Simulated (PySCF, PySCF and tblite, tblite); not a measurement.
# C7H11O+: a path driven as rotation about a bond, and NMR exchange, part 2 of 2

PySCF and tblite. Atoms count from 0.

### Step 7. Shieldings, saddle of leg 1: B3LYP/pcSseg-1 in benzene

The job: settings as JSON, then the geometry in Å.

```
{"job": {"kind": "nmr", "xc": "B3LYP", "basis": "pcSseg-1", "solvent": "benzene", "pop": false}, "charge": 1, "multiplicity": 1}
C     -3.478328    -0.799215     1.650376
C     -2.793987    -0.213319     0.670405
C     -1.356032    -0.269739     0.593106
C     -0.646874     0.304302    -0.385514
C      0.804211     0.295781    -0.513886
C      1.602367     1.365797     0.099493
O      1.314656    -0.647660    -1.186119
C      2.711838    -0.767973    -1.425538
H     -4.551981    -0.751089     1.695059
H     -2.988587    -1.346885     2.438985
H     -3.303377     0.329725    -0.112888
H     -0.851902    -0.812105     1.382200
H     -1.151973     0.841571    -1.182402
H      2.191975     1.887517    -0.660265
H      2.330223     0.938404     0.795845
H      0.977042     2.080509     0.626286
H      3.088534     0.097982    -1.974474
H      3.261443    -0.865108    -0.486710
H      2.840752    -1.668494    -2.023960
```

Log:

```text
coarse grid: 15512 points
cycle   1  E = -348.1178561069  dE =  1.271e+00  |g| = 6.280e-01  |ddm| = 3.854e+00
cycle   2  E = -347.9792289053  dE =  1.386e-01  |g| = 1.052e+00  |ddm| = 1.192e+00
cycle   3  E = -348.1988381057  dE = -2.196e-01  |g| = 1.907e-01  |ddm| = 7.515e-01
cycle   4  E = -348.2063049419  dE = -7.467e-03  |g| = 4.994e-02  |ddm| = 1.592e-01
cycle   5  E = -348.2067900000  dE = -4.851e-04  |g| = 1.155e-02  |ddm| = 4.007e-02
cycle   6  E = -348.2068167035  dE = -2.670e-05  |g| = 4.607e-03  |ddm| = 1.312e-02
cycle   7  E = -348.2068211911  dE = -4.488e-06  |g| = 1.353e-03  |ddm| = 3.688e-03
final grid: 148760 points
cycle   8  E = -348.2812308528  dE = -4.460e-05  |g| = 7.351e-03  |ddm| = 3.254e-02
cycle   9  E = -348.2812232779  dE =  7.575e-06  |g| = 9.739e-03  |ddm| = 1.061e-02
cycle  10  E = -348.2812424471  dE = -1.917e-05  |g| = 2.271e-03  |ddm| = 6.472e-03
cycle  11  E = -348.2812434310  dE = -9.840e-07  |g| = 1.879e-04  |ddm| = 1.407e-03
cycle  12  E = -348.2812434350  dE = -4.013e-09  |g| = 1.299e-04  |ddm| = 2.533e-04
cycle  13  E = -348.2812434392  dE = -4.173e-09  |g| = 3.905e-05  |ddm| = 1.357e-04
cycle  14  E = -348.2812434396  dE = -3.738e-10  |g| = 1.084e-05  |ddm| = 3.636e-05
converged SCF energy = -348.2812434396

GIAO shielding tensors (ppm)
atom      isotropic    diamagn.    paramagn.     s11        s22        s33       span
  0 C       38.511     252.213    -213.702    -77.095     35.243    157.385    234.480
  1 C       39.857     253.694    -213.836    -69.905     42.149    147.328    217.234
  2 C       33.675     256.542    -222.867    -65.243     16.305    149.963    215.206
  3 C       52.391     262.336    -209.945    -32.431     75.325    114.278    146.709
  4 C      -77.634     259.572    -337.206   -228.667   -101.953     97.718    326.384
  5 C      148.940     254.194    -105.255    121.705    153.821    171.293     49.588
  6 O      -54.263     402.753    -457.016   -382.906    -93.290    313.406    696.312
  7 C      114.841     243.785    -128.944     81.333     92.722    170.467     89.135
  8 H       25.432      25.941      -0.510     22.741     25.122     28.433      5.692
  9 H       25.493      31.111      -5.618     21.735     25.451     29.293      7.557
 10 H       25.113      30.275      -5.162     22.930     23.877     28.534      5.604
 11 H       25.296      36.071     -10.774     21.392     24.464     30.032      8.640
 12 H       25.263      33.327      -8.063     24.272     24.570     26.947      2.676
 13 H       28.623      28.110       0.513     24.625     27.359     33.885      9.260
 14 H       28.609      29.942      -1.333     25.097     27.212     33.519      8.422
 15 H       27.974      31.317      -3.343     24.462     28.286     31.173      6.712
 16 H       27.091      26.725       0.366     24.087     25.512     31.673      7.586
 17 H       27.103      28.158      -1.055     24.175     25.563     31.570      7.395
 18 H       26.123      26.581      -0.458     22.994     25.156     30.220      7.226
```

Wall time 35 s (1 thread of Arm Neoverse V1, shared host); peak memory 1 GiB.

In short: HOMO -8.65 eV, LUMO -5.20 eV.

### Step 8. Shieldings, end: B3LYP/pcSseg-1 in benzene

The job: settings as JSON, then the geometry in Å.

```
{"job": {"kind": "nmr", "xc": "B3LYP", "basis": "pcSseg-1", "solvent": "benzene", "pop": false}, "charge": 1, "multiplicity": 1}
C     -3.586258    -0.117461     1.677074
C     -2.776219    -0.394279     0.642203
C     -1.397820    -0.040506     0.639937
C     -0.563924    -0.327143    -0.401836
C      0.812887    -0.018953    -0.490644
C      1.584132     0.691360     0.547395
O      1.377450    -0.414413    -1.584658
C      2.751005    -0.198799    -1.857593
H     -4.627310    -0.392128     1.666378
H     -3.229364     0.388652     2.560272
H     -3.161588    -0.904093    -0.230038
H     -1.033893     0.473406     1.520135
H     -0.967015    -0.846520    -1.262308
H      2.029490     1.596066     0.126285
H      2.415409     0.068015     0.885959
H      0.979943     0.964829     1.403854
H      2.983618     0.868167    -1.893110
H      3.383758    -0.680196    -1.108258
H      2.935725    -0.645327    -2.833147
```

Log:

```text
coarse grid: 15512 points
cycle   1  E = -348.1667604216  dE =  1.211e+00  |g| = 5.749e-01  |ddm| = 3.907e+00
cycle   2  E = -348.0762365505  dE =  9.052e-02  |g| = 8.916e-01  |ddm| = 9.842e-01
cycle   3  E = -348.2316590312  dE = -1.554e-01  |g| = 1.274e-01  |ddm| = 6.127e-01
cycle   4  E = -348.2349025338  dE = -3.244e-03  |g| = 4.632e-02  |ddm| = 1.166e-01
cycle   5  E = -348.2353587265  dE = -4.562e-04  |g| = 1.364e-02  |ddm| = 4.232e-02
cycle   6  E = -348.2353978961  dE = -3.917e-05  |g| = 5.431e-03  |ddm| = 1.479e-02
cycle   7  E = -348.2354048362  dE = -6.940e-06  |g| = 1.499e-03  |ddm| = 4.841e-03
final grid: 148760 points
cycle   8  E = -348.3109145044  dE = -5.409e-05  |g| = 7.244e-03  |ddm| = 4.594e-02
cycle   9  E = -348.3109094713  dE =  5.033e-06  |g| = 8.966e-03  |ddm| = 1.094e-02
cycle  10  E = -348.3109264248  dE = -1.695e-05  |g| = 2.043e-03  |ddm| = 6.277e-03
cycle  11  E = -348.3109271755  dE = -7.507e-07  |g| = 2.387e-04  |ddm| = 1.398e-03
cycle  12  E = -348.3109271822  dE = -6.656e-09  |g| = 1.566e-04  |ddm| = 2.772e-04
cycle  13  E = -348.3109271882  dE = -6.061e-09  |g| = 4.717e-05  |ddm| = 1.650e-04
cycle  14  E = -348.3109271888  dE = -5.510e-10  |g| = 1.225e-05  |ddm| = 4.788e-05
converged SCF energy = -348.3109271888

GIAO shielding tensors (ppm)
atom      isotropic    diamagn.    paramagn.     s11        s22        s33       span
  0 C       13.702     251.895    -238.192   -103.027    -12.428    156.563    259.591
  1 C       35.984     253.112    -217.127    -72.304     28.639    151.618    223.922
  2 C        1.735     258.820    -257.085   -104.924    -33.392    143.521    248.445
  3 C       48.937     256.537    -207.600    -24.318     37.843    133.287    157.605
  4 C      -38.787     260.452    -299.239   -146.078    -66.052     95.769    241.848
  5 C      162.704     253.998     -91.294    138.964    173.441    175.709     36.745
  6 O       38.187     400.382    -362.195   -224.130     42.239    296.451    520.582
  7 C      118.881     243.085    -124.204     88.810     96.516    171.317     82.507
  8 H       24.325      25.381      -1.056     21.215     24.386     27.375      6.160
  9 H       24.418      30.203      -5.785     19.991     24.809     28.454      8.464
 10 H       24.414      30.523      -6.109     22.295     22.760     28.188      5.893
 11 H       23.480      36.243     -12.763     18.813     22.649     28.979     10.166
 12 H       24.907      34.867      -9.960     22.156     23.335     29.230      7.073
 13 H       29.132      29.813      -0.682     24.715     27.892     34.789     10.074
 14 H       29.129      29.864      -0.735     24.716     27.867     34.803     10.088
 15 H       28.383      33.235      -4.852     23.542     28.240     33.366      9.824
 16 H       27.301      27.403      -0.102     23.950     25.801     32.152      8.202
 17 H       27.309      27.460      -0.151     23.929     25.859     32.139      8.210
 18 H       26.630      26.097       0.532     23.055     25.588     31.245      8.190
```

It took 35 s on 1 thread of Arm Neoverse V1, shared host; peak memory 1 GiB.

This run: HOMO -9.35 eV, LUMO -5.41 eV.

### Step 9. Kinetics and line shapes

The job: settings as JSON, then the geometry in Å.

```
{"job": {"smiles": "C=C/C=C/[C+](C)OC", "charge": 1, "mult": 1, "motion": "rotation", "what": "allyl or dienyl ion", "atoms": [3, 4], "drives": [{"terms": [["t", [2, 3, 4, 5], 0.25], ["t", [2, 3, 4, 6], 0.25], ["t", [12, 3, 4, 5], 0.25], ["t", [12, 3, 4, 6], 0.25]], "by": 180, "n": 12}], "study": "path", "level": {"kind": "nmr", "xc": "B3LYP", "basis": "pcSseg-1", "solvent": "benzene"}, "fields": [90, 360, 600], "first": 5, "seed": 64, "kind": "path"}, "charge": 1, "multiplicity": 1}
C     -3.509165    -1.207185     1.182640
C     -2.693118    -0.170714     0.927561
C     -1.362972    -0.352141     0.462036
C     -0.508932     0.682902     0.193474
C      0.814191     0.505136    -0.269492
C      1.676555     1.672528    -0.535720
O      1.236335    -0.704363    -0.448589
C      2.548463    -0.983015    -0.910134
H     -4.515998    -1.059416     1.535203
H     -3.188606    -2.227875     1.044487
H     -3.037173     0.844322     1.073706
H     -1.019287    -1.369113     0.316524
H     -0.845221     1.699169     0.336625
H      2.009451     1.669308    -1.576465
H      2.581456     1.623415     0.074832
H      1.164076     2.606777    -0.332214
H      2.718128    -0.553030    -1.899785
H      3.300152    -0.599748    -0.216479
H      2.621859    -2.067708    -0.965672
```

Log:

```text
stationary points (kcal/mol above the start)
  n  kind          group   xTB      DFT    lowest mode
  0  minimum      Cs       0.00     0.00      77.7
  1  saddle       C1      15.06    19.08    -297.8
  2  minimum      Cs       0.95     0.22      60.3

GFN2-xTB energies: T/K, barrier G, reaction G (kcal/mol), k forward, k back (1/s)
 150.00    13.99     0.95    2.6e-08   6.31e-07
 200.00    14.03     0.96    0.00392      0.044
 250.00    14.08     0.97        5.1       36.1
 298.15    14.15     0.98        529   2.79e+03
 350.00    14.23     1.00    1.9e+04   7.96e+04
 400.00    14.32     1.01    2.5e+05    8.9e+05
 500.00    14.52     1.03   9.35e+06   2.65e+07

B3LYP/pcSseg-1 + D3(BJ), IEF-PCM benzene energies: T/K, barrier G, reaction G (kcal/mol), k forward, k back (1/s)
 150.00    18.01     0.22   3.55e-14   7.36e-14
 200.00    18.05     0.23   1.56e-07   2.78e-07
 250.00    18.11     0.24    0.00154     0.0025
 298.15    18.17     0.25      0.593      0.906
 350.00    18.26     0.26       58.2         85
 400.00    18.34     0.28   1.58e+03   2.24e+03
 500.00    18.55     0.30   1.63e+05    2.2e+05
```

Barriers by level (kcal/mol; entropies in cal/(mol K)). Zero-point and thermal terms come from xTB in every row. ΔG‡ leaves symmetry out; the rate counts equivalent paths (a factor of 2); effective ΔG‡, where given, is the barrier that would give that rate by Eyring's equation alone:

```
                                   level    ΔE‡  with zero-point    ΔH‡   ΔS‡  ΔG‡ (298 K)  ΔE of reaction  k at 298 K (1/s)  effective ΔG‡
                                GFN2-xTB  15.06            13.98  13.76  -1.3        14.15            0.95           5.3e+02          13.74
B3LYP/pcSseg-1 + D3(BJ), IEF-PCM benzene  19.08            18.00  17.78  -1.3        18.17            0.22              0.59          17.76
```

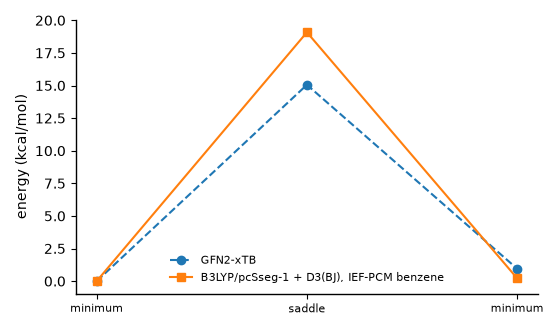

The xTB stationary points, at both levels.

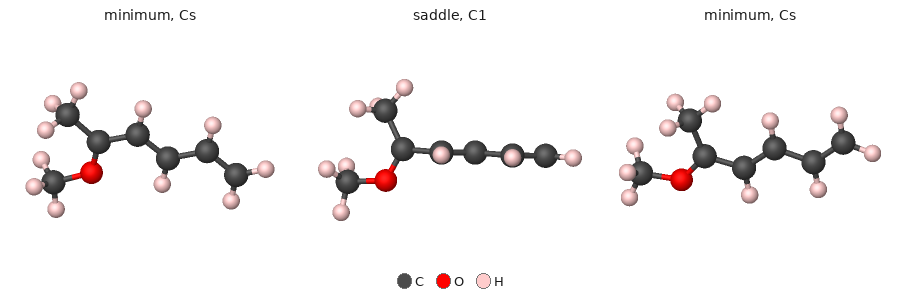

The stationary points in order.

Sites that the driver pairs across this motion, and where their lines would merge (no couplings; faster rotations or exchange between molecules can average them sooner):

```
nucleus        sites: shielding (ppm)  proton frequency (MHz)  spread (Hz)  coalescence (K)  lines at 298 K
    ¹⁷O      O6: 66.9; O6 (end): 38.2                     600         2334              413               –
    ¹³C    C5: 155.7; C5 (end): 162.7                     600         1059              399               –
    ¹³C      C0: 10.8; C0 (end): 13.7                     600          435              384               –
    ¹³C    C4: -36.3; C4 (end): -38.8                     600          375              382               –
    ¹³C      C3: 51.1; C3 (end): 48.9                     600          322              379               –
    ¹³C        C2: 3.0; C2 (end): 1.7                     600          191              371               –
    ¹³C      C1: 36.9; C1 (end): 36.0                     600          145              367               –
     ¹H  H11: 23.34; H11 (end): 23.48                     600           82              359               –
```

Rows that set an atom against itself at the end compare its shielding in the two forms.

Lines of quadrupolar nuclei are broad, so their coalescence could hardly be seen.

### Step 10. Results

The summary covers parts 1 to 2.

| quantity | value |
| --- | --- |
| barrier (B3LYP/pcSseg-1 + D3(BJ), IEF-PCM benzene) | ΔE‡ 19.1, ΔG‡(298 K) 18.2 kcal/mol |
| barrier (GFN2-xTB) | ΔE‡ 15.1 kcal/mol |
| rate at 298 K | 0.59 s⁻¹ |
| end of the path | 0.2 kcal/mol from the start |

**Reading.** The barrier is 19.1 kcal/mol at the DFT level (xTB: 15.1); with thermal terms and the count of paths the DFT value gives a rate of 0.59 s⁻¹ at 298 K. An error of 1.4 kcal/mol changes that rate tenfold.
